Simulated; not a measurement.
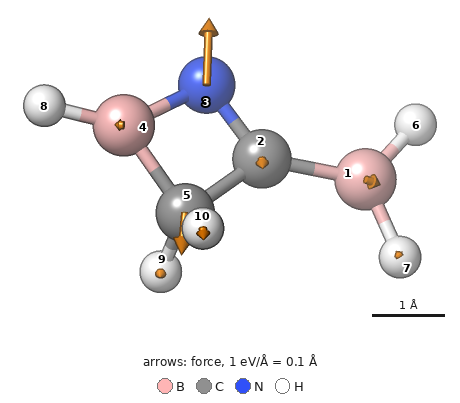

Starting geometry of C₂H₅B₂N with the computed forces as orange arrows. A ball-and-stick model, seen at a tilt.

The run prepares the start of a later molecular dynamics calculation, from a guessed geometry.

Theory: RKS B3LYP-D4/STO-3G. Set-up: no spin polarisation; force threshold 0.02 eV/Å; at most 40 steps.

Q: What follows when this structure is relaxed?

A: It isn't relaxed: the largest force vector, on N3, is 10.22 eV/Å. The final displacements have little in common with the starting forces (cosine between the two patterns 0.14). The largest move after the best rigid fit is that of H7, 1.36 Å. Largest moves by element: H 1.36 Å, N 0.47 Å, C 0.33 Å, B 0.21 Å. Some distances before and after: N3–C5 1.993 → 2.294 Å, C2–N3 1.299 → 1.385 Å, B4–C5 1.501 → 1.583 Å, C2–C5 1.483 → 1.560 Å. Among the angles between lasting bonds that change: C2–N3–B4 96.5° → 79.5°, C2–C5–B4 88.4° → 72.2°, N3–B4–H8 139.6° → 126.7°. Among other motions, torsion angles change about B1–C2 by about 50°, N3–B4 by about 35°, C2–C5 by about 30°. Over 18 accepted moves (20 points after the start) the energy falls by 42.6 kcal/mol. Largest force component: 9.1 eV/Å at the start, 0.013 eV/Å at the end. The line search rejected the trial steps at points 14, 17 of the run, counted from 0.

Limits of the set-up: STO-3G is a minimal basis, so the numbers are rough.

Timing: the B3LYP-D4/STO-3G relaxation behind this (10 atoms in its input) took 30 s (wall time) on one thread (processor not recorded). The command was `dft run input.yaml --threads 1 --pin off --max-ram 2048MiB --backend cpu --events-out ev --progress --plain --runs-dir out`. The program was a development build.
